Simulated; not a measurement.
# H₂: geometry relaxation

H₂, computed with RKS PBE0-D4/def2-SVPD.

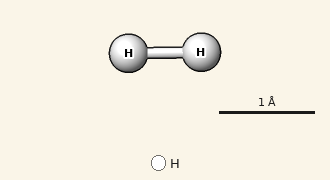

Figure 1. The input geometry (ball-and-stick view, seen at a tilt). Bond lengths as drawn: H–H 0.77 Å.

Input file:
```yaml
crystal:
  periodic: [false, false, false]
  atoms:
    - { symbol: H, position_ang: [0.0, 0.0, -0.02378] }
    - { symbol: H, position_ang: [0.0, 0.0, 0.74378] }
basis:
  gaussian: { orbitals: def2-SVPD }
hamiltonian:
  xc: pbe0
  dispersion: d4
output:
  forces: true
relax:
  f_tol: 0.003
  max_steps: 120
```

Launch command:
```bash
dft run input.yaml --threads 1 --pin off --max-ram 2560MiB --backend cpu --events-out ev --progress --plain --runs-dir out
```

The program's output:
```
The last accepted step is kept in [file] (removed where the run ends without a failure and the disk answers)
Engine: dft, x86_64-unknown-linux-gnu
Functional definition: PBE0
  parameter a = 0.25
  parameter kappa = 0.804
  parameter beta = 0.06672455060314922
  exchange = (1 - a)*pbe_x(kappa = kappa, mu = beta*pi^2/3) + a*exact_x
  correlation = pbe_c(beta = beta)
128 factors; their error is unknown
mean field evaluation 1: about -31.6113 eV, gradient 3.8e0 eV
mean field evaluation 2: about -31.6678 eV, gradient 5.0e-1 eV
mean field evaluation 4: about -31.6671 eV, gradient 3.6e-2 eV
mean field evaluation 8: about -31.6671 eV, gradient 3.2e-5 eV
mean field -31.66711906 eV, -1.1637451608 hartree, gradient 3.2e-5 eV, S^2 0.000000; 0 other end points of the search recorded, 0 dependent functions left out
the calculation of the forces begins
reference -31.66712991 eV, -1.1637455595 hartree; 1, 1 occupied and 15, 15 virtual orbitals, 128 factors
relax step   1: F+E_penalty+E_count = -31.66873680 eV  Δ(F+E_penalty+E_count) = +0.000e0 eV  max|allowed force component| = 2.490e-1 eV/Å  Δτ_max = 0.0000 Å  (16 SCF iters, accepted)
these checks for a lower state are left out or cut short: starts, cluster_reference, orbital_swaps, neighbouring_geometries, increment
128 factors; their error is unknown
mean field evaluation 16: about -31.6680 eV, gradient 6.5e-5 eV
mean field -31.66802021 eV, -1.1637782772 hartree, gradient 6.5e-5 eV, S^2 0.000000; 0 other end points of the search recorded, 0 dependent functions left out
the calculation of the forces begins
reference -31.66803102 eV, -1.1637786746 hartree; 1, 1 occupied and 15, 15 virtual orbitals, 128 factors
relax step   2: F+E_penalty+E_count = -31.66963286 eV  Δ(F+E_penalty+E_count) = -8.961e-4 eV  max|allowed force component| = 1.326e-2 eV/Å  Δτ_max = 0.0038 Å  (16 SCF iters, accepted)
these checks for a lower state are left out or cut short: starts, cluster_reference, orbital_swaps, neighbouring_geometries, increment
128 factors; their error is unknown
mean field -31.66802246 eV, -1.1637783600 hartree, gradient 1.8e-5 eV, S^2 0.000000; 0 other end points of the search recorded, 0 dependent functions left out
the calculation of the forces begins
reference -31.66803327 eV, -1.1637787575 hartree; 1, 1 occupied and 15, 15 virtual orbitals, 128 factors
relax step   3: F+E_penalty+E_count = -31.66963533 eV  Δ(F+E_penalty+E_count) = -2.469e-6 eV  max|allowed force component| = 2.594e-5 eV/Å  Δτ_max = 0.0002 Å  (11 SCF iters, accepted)
128 factors; their error is unknown
mean field evaluation 32: about -31.6680 eV, gradient 3.2e-5 eV
```

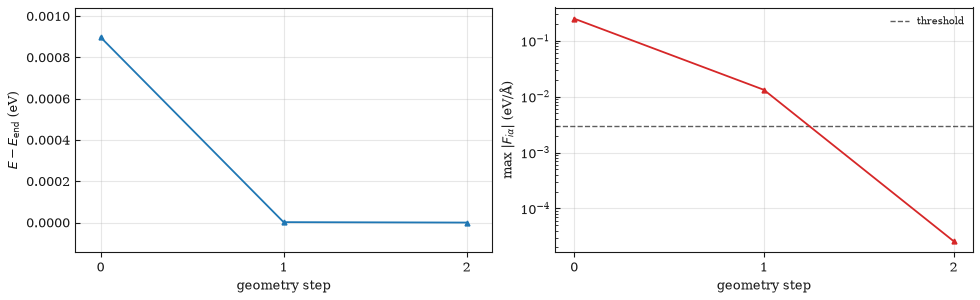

Figure 2. Progress of the relaxation, step by step (the first geometry is step 0 here and step 1 in the log). No atom moves by more than 0.005 Å after the best rigid fit. Among the contacts that change: H1–H2 0.768 → 0.760 Å. After 2 geometry steps the energy has fallen by 0.001 eV. Largest force component: 0.25 eV/Å at the start, under 0.0001 eV/Å at the end. (Atoms are counted from 1 in the order of the input.)

```
mean field -31.66802246 eV, -1.1637783600 hartree, gradient 1.6e-5 eV, S^2 0.000000; 1 other end points of the search recorded, 0 dependent functions left out
the calculation of the forces begins
reference -31.66803327 eV, -1.1637787575 hartree; 1, 1 occupied and 15, 15 virtual orbitals, 128 factors
Total energy: -31.66964615 eV, -1.1638380294 hartree
Atom 0 at     0.000000     0.000000    -0.020199 Å, force    -0.000000     0.000000     0.000026 eV/Å
Atom 1 at    -0.000000    -0.000000     0.740199 Å, force    -0.000000    -0.000000    -0.000026 eV/Å
Dipole moment:    -0.000000    -0.000000    -0.000000 e Å
```

Trajectory as extended XYZ (Å, eV, eV/Å), 3 frames, from step=1 to step=3:
```
2
Properties=species:S:1:pos:R:3:forces:R:3 step=1 energy=-31.66874
H     0.0000    0.0000   -0.0238    0.0000   0.0000   0.2490
H     0.0000    0.0000    0.7438    0.0000   0.0000  -0.2490
2
Properties=species:S:1:pos:R:3:forces:R:3 step=2 energy=-31.66963
H     0.0000    0.0000   -0.0200    0.0000   0.0000  -0.0133
H     0.0000    0.0000    0.7400    0.0000   0.0000   0.0133
2
Properties=species:S:1:pos:R:3:forces:R:3 step=3 energy=-31.66963
H     0.0000    0.0000   -0.0202    0.0000   0.0000   0.0000
H     0.0000    0.0000    0.7402    0.0000   0.0000   0.0000
```

Summary:

- outcome: converged
- total energy: −31.6696 eV
- mean-field energy: −31.6680 eV
- largest force (length of the vector) at the end: under 0.001 eV/Å
- hardware: 1 thread of Intel Xeon @ 2.90GHz (Ice Lake), 192 GiB of memory available, shared host
- peak memory: 0.086 GiB

Run time: the run behind this (2 atoms in its input) took 0.45 s of wall time on one thread of Intel Xeon Platinum 8375C (Ice Lake). The machine was shared with other jobs. The program was a development build.
